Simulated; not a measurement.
## Electronic structure of Si$_{2}$Sb$_{2}$Se in real space

The calculation's input:

```
crystal:
  lattice:
    - [-2.5212371945, 2.5212371945, 4.4501266943]
    - [2.5212371945, -2.5212371945, 4.4501266943]
    - [2.5212371945, 2.5212371945, -4.4501266943]
  atoms:
    - { symbol: Si, position: [0.3673651963, 0.3673651963, 0.0] }
    - { symbol: Si, position: [0.6326348037, 0.6326348037, 0.0] }
    - { symbol: Sb, position: [0.75, 0.25, 0.5] }
    - { symbol: Sb, position: [0.25, 0.75, 0.5] }
    - { symbol: Se, position: [0.0, 0.0, 0.0] }
basis:
  ecutwfc: 420
kpoints:
  mp_grid: { grid: [10, 10, 10] }
  band_path:
    path:
      - [[0.0, 0.0, 0.0], [0.0, 0.0, 0.5], [0.25, 0.25, 0.25], [0.0, 0.5, 0.0], [0.0, 0.0, 0.0], [0.5, 0.5, -0.5], [0.33024587, 0.66975413, -0.33024587]]
      - [[-0.33024587, 0.33024587, 0.33024587], [0.0, 0.0, 0.0]]
      - [[0.0, 0.0, 0.5], [-0.16049173, 0.16049173, 0.5]]
      - [[0.5, 0.5, -0.16049173], [0.5, 0.5, -0.5]]
    npoints: 14
hamiltonian:
  xc: pbe
scf:
  occupations: { method: gaussian, width: 0.1 }
  n_extra_bands: 12
output:
  forces: true
  stress: true
  eigenvalues: true
  populations: true
  dos: { projected: true, de: 0.02, nscf_kmesh: { grid: [12, 12, 12] } }
  bader: true
  write_density: true
  write_potential: true
  elf: true
  volumetric_format: npy
```

Launched as:

```sh
dft run input.yaml --threads 1 --pin off --max-ram 2560MiB --backend cpu --events-out ev --progress --plain --runs-dir out
```

Below, planes, directions and counts refer to the conventional cell (a = 5.04 Å, b = 5.04 Å, c = 8.90 Å, α = 90.00°, β = 90.00°, γ = 90.00°).

Space group I4/mmm; a structure generated by program, which may or may not match a known phase.

The calculation used DFT PBE, scalar-relativistic, plane waves, PAW.

The density is the valence pseudo-density of a PAW calculation; it isn't the true density close to the nuclei.

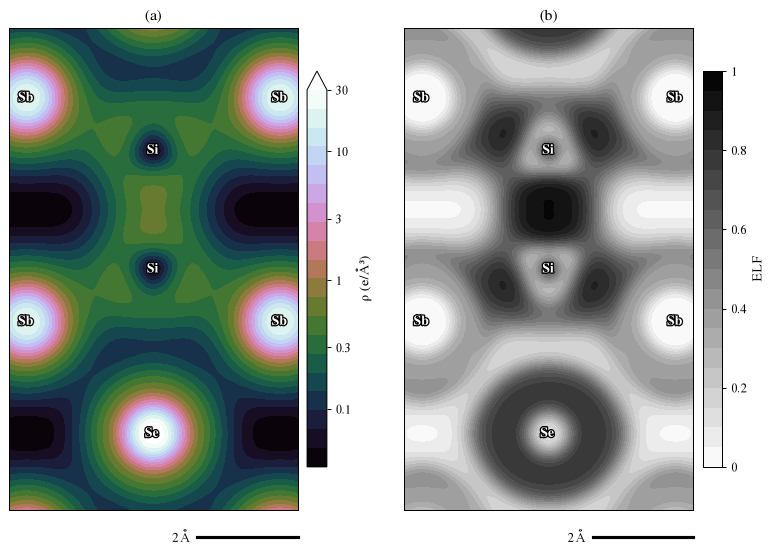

Figure 1. (a) valence charge density (pseudo); (b) ELF on the (010) plane of the conventional cell.

Q: What does the map show?

A:
- The plane passes through Si, Sb and Se nuclei.
- Si–Si (2.36 Å): ρ at the midpoint is about 0.57 e/Å³; the ELF peaks at about 0.95 between the atoms.
- Si–Sb (2.73 Å): ρ is about 0.38 e/Å³ halfway; the ELF peaks at about 0.85 in the valence shell of Si, 1.0 Å from its nucleus, and is about 0.75 at the midpoint.
- Sb–Se (3.36 Å): the density is about 0.13 e/Å³ at the midpoint; the ELF is about 0.20 at the midpoint: no localised pair shows between them.
- Between the atoms the lowest density in this plane is 0.04 e/Å³.

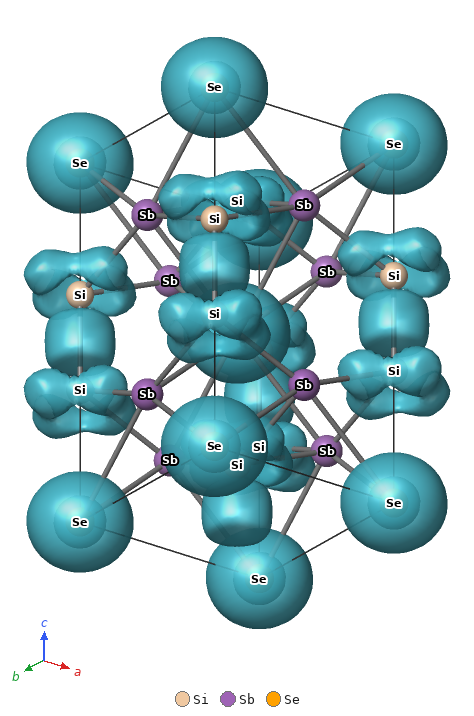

Figure 2. Isosurface of the ELF at 0.7 (cyan), seen at an oblique angle. Core shells and regions of very low density are left out. Sticks mark near contacts.

Q: Where are the electrons localised?

A: At this value the surface marks out two regions between bonded Si–Si atoms, four regions on Si in which the atom's valence shell and bonds are merged and two regions wrapped around Se (the valence shell of each), counted in one cell of 10 atoms. Regions shared between cells count once.

Q: How much charge does the calculation move between the atoms?

A: Electrons move from Sb towards Se. Bader charges: Si +0.05, Sb +0.27 and Se −0.66 e.

Q: Does the calculation make it a metal, or give it a gap?

A: It is metallic or semimetallic at this level of theory: no gap opens.

The PBE single point behind this (5 atoms in its input) took 99 s on one thread of Arm Neoverse V1, with a peak memory of 0.72 GiB. The host was shared with other jobs. The program was a development build.
